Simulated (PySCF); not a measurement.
# C₆H₃FO₂− (doublet): open-shell or spin-flip excitations

Wanted: open-shell or spin-flip excitations for C₆H₃FO₂− (doublet) (`[O]c1ccc([O-])cc1F`).

Computed with PySCF 2.14.0 and routines of our own; the level stands in each step. Atoms count from 0.

## 1. The system as given

12 atoms, charge -1, multiplicity 2; geometry from: GFN2-xTB.

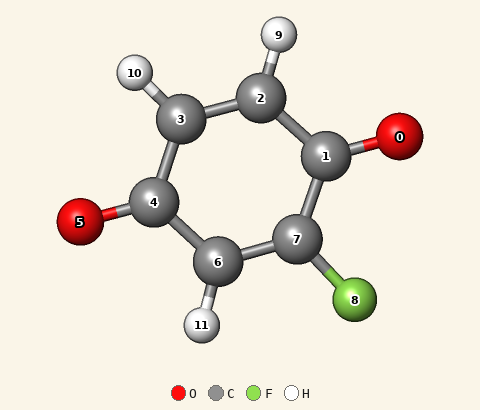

The starting geometry (oxygen red, carbon grey, fluorine green, hydrogen white).

## 2. Open-shell or spin-flip excitations: unrestricted TDA PBE0/def2-SVPD in toluene

What the job is given:

```
{"job": {"kind": "uabs", "xc": "PBE0", "basis": "def2-SVPD", "nstates": 10, "tda": true, "solvent": "toluene", "pol": false}, "charge": -1, "multiplicity": 2}
O     -2.683903     0.401587     0.057105
C     -1.444580     0.225641     0.030446
C     -0.494284     1.308080     0.022848
C      0.851251     1.124186    -0.008429
C      1.460157    -0.180801    -0.035826
O      2.701523    -0.351573    -0.063818
C      0.527177    -1.278083    -0.026781
C     -0.812835    -1.072313     0.003394
F     -1.631357    -2.175032     0.009866
H     -0.912388     2.307557     0.043959
H      1.520774     1.976304    -0.013890
H      0.919663    -2.286239    -0.044903
```

With the program's defaults for keys left out, this is: unrestricted TDA PBE0/def2-SVPD, vertical, IEF-PCM toluene (non-equilibrium linear response), core orbitals frozen in the response.

Started as:

```sh
$ OMP_NUM_THREADS=1 python excited_run.py task.json out
```

One launch serves the whole session: the jobs run in the order shown.

Log:

```text
coarse grid: 11640 points
cycle   1  E = -479.6438655921  dE =  1.588e+00  |g| = 7.780e-01  |ddm| = 5.095e+00
cycle   2  E = -478.8517694452  dE =  7.921e-01  |g| = 1.604e+00  |ddm| = 3.473e+00
cycle   3  E = -479.8834948533  dE = -1.032e+00  |g| = 1.419e-01  |ddm| = 2.802e+00
cycle   4  E = -479.8921444563  dE = -8.650e-03  |g| = 6.583e-02  |ddm| = 4.071e-01
cycle   5  E = -479.8940362776  dE = -1.892e-03  |g| = 2.415e-02  |ddm| = 1.344e-01
cycle   6  E = -479.8943022462  dE = -2.660e-04  |g| = 9.226e-03  |ddm| = 4.826e-02
cycle   7  E = -479.8943605811  dE = -5.833e-05  |g| = 5.679e-03  |ddm| = 2.036e-02
cycle   8  E = -479.8943858629  dE = -2.528e-05  |g| = 2.291e-03  |ddm| = 1.457e-02
cycle   9  E = -479.8943903971  dE = -4.534e-06  |g| = 1.050e-03  |ddm| = 7.686e-03
final grid: 117384 points
cycle  10  E = -479.9742359853  dE = -1.144e-05  |g| = 9.390e-03  |ddm| = 1.422e-01
cycle  11  E = -479.9741346711  dE =  1.013e-04  |g| = 1.853e-02  |ddm| = 4.133e-02
cycle  12  E = -479.9742720044  dE = -1.373e-04  |g| = 7.899e-04  |ddm| = 2.623e-02
cycle  13  E = -479.9742722815  dE = -2.770e-07  |g| = 2.526e-04  |ddm| = 1.767e-03
cycle  14  E = -479.9742723115  dE = -3.000e-08  |g| = 1.174e-04  |ddm| = 5.704e-04
cycle  15  E = -479.9742723211  dE = -9.590e-09  |g| = 5.628e-05  |ddm| = 2.907e-04
cycle  16  E = -479.9742723241  dE = -3.079e-09  |g| = 3.584e-05  |ddm| = 1.893e-04
cycle  17  E = -479.9742723250  dE = -8.913e-10  |g| = 1.186e-05  |ddm| = 9.127e-05
converged SCF energy = -479.9742723250

<S^2> of the reference = 0.7633 (exact 0.7500)

Excitations
state   eV       nm        f      <S^2>   main configurations
  1   2.4558    504.9   0.00000   0.807   Hb->Lb 0.94
  2   2.5165    492.7   0.00000   0.807   H-1b->Lb 0.94
  3   3.2320    383.6   0.04550   0.834   H-2b->Lb 0.69, H-3b->Lb 0.12
  4   3.3061    375.0   0.04199   0.827   H-3b->Lb 0.73, Ha->La 0.11
  5   3.5127    353.0   0.09892   0.793   Ha->La 0.81
  6   4.4818    276.6   0.18069   1.709   Ha->L+1a 0.45, H-3a->La 0.33, H-3b->L+1b 0.10
  7   4.6546    266.4   0.00007   0.775   Ha->L+2a 0.96
  8   4.9663    249.7   0.00007   0.775   Ha->L+3a 0.97
  9   5.1539    240.6   0.33856   1.715   Ha->L+1a 0.31, H-3b->L+1b 0.24, H-3a->La 0.15, H-2b->Lb 0.11
 10   5.2519    236.1   0.00018   0.776   Ha->L+4a 0.98
```

Wall time 94 s (1 thread of Arm Neoverse N1, shared host); peak memory 0.75 GiB.

From this job:

```tsv
quantity	value
⟨S²⟩	0.763
```

Löwdin spin populations:

```tsv
atom	value (e)
O0	0.27
C1	0.10
C2	0.06
C3	0.09
C4	0.09
O5	0.25
C6	0.06
C7	0.07
F8	0.01
H9	0.00
H10	0.00
H11	0.00
```

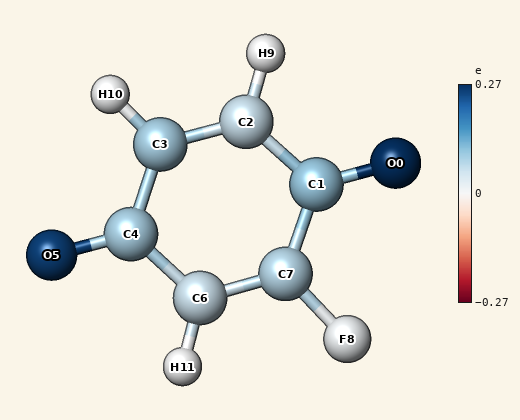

Löwdin spin populations, as colours on the atoms.

With diffuse functions Löwdin's scheme smears the spin, so small populations can have the wrong sign.

## 3. Open-shell or spin-flip excitations: unrestricted TDA PBE0/def2-SVPD

The job, as its differences from that of step 2:

```diff
@@ -1,2 +1,2 @@
-{"job": {"kind": "uabs", "xc": "PBE0", "basis": "def2-SVPD", "nstates": 10, "tda": true, "solvent": "toluene", "pol": false}, "charge": -1, "multiplicity": 2}
+{"job": {"kind": "uabs", "xc": "PBE0", "basis": "def2-SVPD", "nstates": 10, "tda": true}, "charge": -1, "multiplicity": 2}
 O     -2.683903     0.401587     0.057105
```

Level: unrestricted TDA PBE0/def2-SVPD, vertical, gas phase, core orbitals frozen in the response.

Log:

```text
coarse grid: 11640 points
cycle   1  E = -479.5845522239  dE =  1.647e+00  |g| = 7.879e-01  |ddm| = 5.089e+00
cycle   2  E = -478.6321913165  dE =  9.524e-01  |g| = 1.718e+00  |ddm| = 4.107e+00
cycle   3  E = -479.8315201154  dE = -1.199e+00  |g| = 1.616e-01  |ddm| = 3.516e+00
cycle   4  E = -479.8425384829  dE = -1.102e-02  |g| = 7.880e-02  |ddm| = 4.777e-01
cycle   5  E = -479.8450693782  dE = -2.531e-03  |g| = 3.445e-02  |ddm| = 1.622e-01
cycle   6  E = -479.8455666489  dE = -4.973e-04  |g| = 1.159e-02  |ddm| = 5.952e-02
cycle   7  E = -479.8456540532  dE = -8.740e-05  |g| = 6.977e-03  |ddm| = 2.865e-02
cycle   8  E = -479.8456940514  dE = -4.000e-05  |g| = 2.686e-03  |ddm| = 1.951e-02
cycle   9  E = -479.8457009189  dE = -6.868e-06  |g| = 1.516e-03  |ddm| = 1.019e-02
final grid: 117384 points
cycle  10  E = -479.9255763889  dE = -8.168e-06  |g| = 9.931e-03  |ddm| = 1.450e-01
cycle  11  E = -479.9254522316  dE =  1.242e-04  |g| = 2.011e-02  |ddm| = 4.638e-02
cycle  12  E = -479.9256169805  dE = -1.647e-04  |g| = 1.043e-03  |ddm| = 3.021e-02
cycle  13  E = -479.9256174364  dE = -4.559e-07  |g| = 3.169e-04  |ddm| = 2.097e-03
cycle  14  E = -479.9256174771  dE = -4.066e-08  |g| = 1.638e-04  |ddm| = 6.163e-04
cycle  15  E = -479.9256174915  dE = -1.441e-08  |g| = 8.349e-05  |ddm| = 3.500e-04
cycle  16  E = -479.9256174965  dE = -5.020e-09  |g| = 5.447e-05  |ddm| = 2.144e-04
cycle  17  E = -479.9256174985  dE = -2.025e-09  |g| = 1.669e-05  |ddm| = 1.669e-04
cycle  18  E = -479.9256174987  dE = -2.257e-10  |g| = 1.146e-05  |ddm| = 6.104e-05
converged SCF energy = -479.9256174987

Static polarisability (au): isotropic 93.569, principal 49.497 90.392 140.818

<S^2> of the reference = 0.7643 (exact 0.7500)

Excitations
state   eV       nm        f      <S^2>   main configurations
  1   2.4079    514.9   0.00000   0.808   Hb->Lb 0.85, H-1b->Lb 0.11
  2   2.4510    505.9   0.00000   0.812   H-1b->Lb 0.85, Hb->Lb 0.11
  3   3.2600    380.3   0.05140   0.810   H-2b->Lb 0.59, Ha->La 0.20, Ha->L+3a 0.15
  4   3.3908    365.6   0.00724   0.850   H-3b->Lb 0.81, Ha->La 0.11
  5   3.4951    354.7   0.07554   0.800   Ha->La 0.64, H-2b->Lb 0.12, H-3b->Lb 0.10, Ha->L+3a 0.09
  6   4.3599    284.4   0.00011   0.775   Ha->L+1a 0.94
  7   4.5286    273.8   0.11323   1.888   H-3a->La 0.40, Ha->L+3a 0.34, H-3b->L+1b 0.14
  8   4.5387    273.2   0.00080   0.784   Ha->L+2a 0.91
  9   4.9013    253.0   0.00018   0.777   Ha->L+4a 0.97
 10   5.2164    237.7   0.27808   1.533   Ha->L+3a 0.34, H-3b->L+1b 0.27, H-2b->Lb 0.14, H-3a->La 0.09
```

It took 2.1 min on 1 thread of Arm Neoverse N1, shared host; peak memory 0.74 GiB.

In short:

```tsv
quantity	value
⟨S²⟩	0.764
```

## 4. Open-shell or spin-flip excitations: unrestricted TDA OLYP/pcseg-1 in cyclohexane

The job, as its differences from that of step 3:

```diff
@@ -1,2 +1,2 @@
-{"job": {"kind": "uabs", "xc": "PBE0", "basis": "def2-SVPD", "nstates": 10, "tda": true}, "charge": -1, "multiplicity": 2}
+{"job": {"kind": "uabs", "xc": "OLYP", "basis": "pcseg-1", "nstates": 25, "tda": true, "solvent": "cyclohexane", "scf": {"conv": 1e-07, "fallback": true}, "grid": 3}, "charge": -1, "multiplicity": 2}
 O     -2.683903     0.401587     0.057105
```

With the program's defaults for keys left out, this is: unrestricted TDA OLYP/pcseg-1, vertical, IEF-PCM cyclohexane (non-equilibrium linear response), core orbitals frozen in the response.

Log:

```text
final grid: 156560 points
cycle   1  E = -480.2825357739  dE =  1.483e+00  |g| = 8.383e-01  |ddm| = 2.990e+00
cycle   2  E = -476.7498383328  dE =  3.533e+00  |g| = 2.529e+00  |ddm| = 5.494e+00
cycle   3  E = -480.3456408168  dE = -3.596e+00  |g| = 6.472e-01  |ddm| = 4.813e+00
cycle   4  E = -480.5454715281  dE = -1.998e-01  |g| = 2.237e-01  |ddm| = 1.050e+00
cycle   5  E = -480.5300764800  dE =  1.540e-02  |g| = 2.762e-01  |ddm| = 6.305e-01
cycle   6  E = -480.5697301958  dE = -3.965e-02  |g| = 3.783e-02  |ddm| = 3.823e-01
cycle   7  E = -480.5703769296  dE = -6.467e-04  |g| = 1.636e-02  |ddm| = 6.045e-02
cycle   8  E = -480.5704951868  dE = -1.183e-04  |g| = 6.935e-03  |ddm| = 2.682e-02
cycle   9  E = -480.5705194720  dE = -2.429e-05  |g| = 2.341e-03  |ddm| = 1.050e-02
cycle  10  E = -480.5705209752  dE = -1.503e-06  |g| = 1.640e-03  |ddm| = 4.395e-03
cycle  11  E = -480.5705223414  dE = -1.366e-06  |g| = 7.921e-04  |ddm| = 2.629e-03
cycle  12  E = -480.5705226407  dE = -2.992e-07  |g| = 1.755e-04  |ddm| = 1.005e-03
cycle  13  E = -480.5705226484  dE = -7.682e-09  |g| = 1.239e-04  |ddm| = 3.268e-04
converged SCF energy = -480.5705226484

Static polarisability (au): isotropic 86.884, principal 32.534 91.448 136.670

<S^2> of the reference = 0.7527 (exact 0.7500)

Excitations
state   eV       nm        f      <S^2>   main configurations
  1   1.8671    664.0   0.00000   0.756   Hb->Lb 0.99
  2   1.9459    637.2   0.00000   0.755   H-1b->Lb 0.99
  3   2.9620    418.6   0.00937   0.772   H-2b->Lb 0.76, H-3b->Lb 0.17
  4   3.1453    394.2   0.04807   0.761   Ha->La 0.55, H-3b->Lb 0.33
  5   3.3047    375.2   0.07038   0.761   Ha->La 0.40, H-3b->Lb 0.33, Ha->L+1a 0.16
  6   4.3399    285.7   0.00001   2.619   H-1a->La 0.74, Hb->L+1b 0.25
  7   4.4187    280.6   0.00001   2.651   H-2a->La 0.65, H-1b->L+1b 0.32
  8   4.4638    277.8   0.00025   0.814   Hb->L+1b 0.41, Ha->L+2a 0.39, H-1a->La 0.15
  9   4.4932    275.9   0.00001   0.867   Ha->L+2a 0.58, Hb->L+1b 0.32, H-1a->La 0.08
 10   4.5824    270.6   0.00035   0.813   H-1b->L+1b 0.64, H-2a->La 0.31
 11   4.6850    264.6   0.06773   2.258   H-3a->La 0.48, Ha->L+1a 0.17, H-2b->L+1b 0.16, H-3b->L+1b 0.09
 12   5.0857    243.8   0.00054   0.755   Ha->L+3a 1.00
 13   5.1409    241.2   0.22507   1.372   Ha->L+1a 0.40, H-2b->L+1b 0.32
 14   5.3252    232.8   0.03083   2.513   H-3b->L+1b 0.52, H-4a->La 0.26, H-2b->L+1b 0.13
 15   5.3366    232.3   0.00005   0.777   H-4b->Lb 0.98
 16   5.4754    226.4   0.00000   2.468   H-1a->L+1a 0.83, Hb->L+2b 0.16
 17   5.5287    224.3   0.00795   0.828   H-5b->Lb 0.83, H-4a->L+1a 0.09
 18   5.5807    222.2   0.00001   2.447   H-2a->L+1a 0.83, H-1b->L+2b 0.15
 19   5.7221    216.7   0.00007   0.761   Ha->L+4a 0.97
 20   5.7837    214.4   0.00003   1.017   Hb->L+2b 0.82, H-1a->L+1a 0.15
 21   5.8331    212.6   0.00443   2.074   Hb->L+3b 0.95
 22   5.8575    211.7   0.00002   1.040   H-1b->L+2b 0.83, H-2a->L+1a 0.14
 23   5.8809    210.8   0.00032   0.757   H-6b->Lb 0.96
 24   5.9085    209.8   0.00495   1.967   H-1b->L+3b 0.90
 25   6.0018    206.6   0.01182   1.410   H-1a->L+2a 0.53, H-4a->La 0.22
```

Run time: 68 s. Hardware: 1 thread of Arm Neoverse N1, shared host; peak memory 0.67 GiB.

Key values:

```tsv
quantity	value
⟨S²⟩	0.753
```

## 5. Summary of results

| quantity | value |
| --- | --- |
| lowest and brightest state of nearly pure spin, of 10 (step 2, unrestricted TDA PBE0/def2-SVPD in toluene) | 2.46 eV; 3.51 eV, f = 0.099 |
| lowest and brightest state of nearly pure spin, of 10 (step 3, unrestricted TDA PBE0/def2-SVPD) | 2.41 eV; 3.50 eV, f = 0.076 |
| lowest and brightest state of nearly pure spin, of 25 (step 4, unrestricted TDA OLYP/pcseg-1 in cyclohexane) | 1.87 eV; 3.30 eV, f = 0.070 |

**Reading.** States whose ⟨S²⟩ lies well above the reference's are mixtures of spin states, an artefact of the unrestricted response, and are left out of the summary. For an anion in the gas phase, states above the energy of detachment are held by the basis alone, so excitations and responses hang on it. The lowest state of nearly pure spin runs from 1.87 to 2.46 eV over the runs.
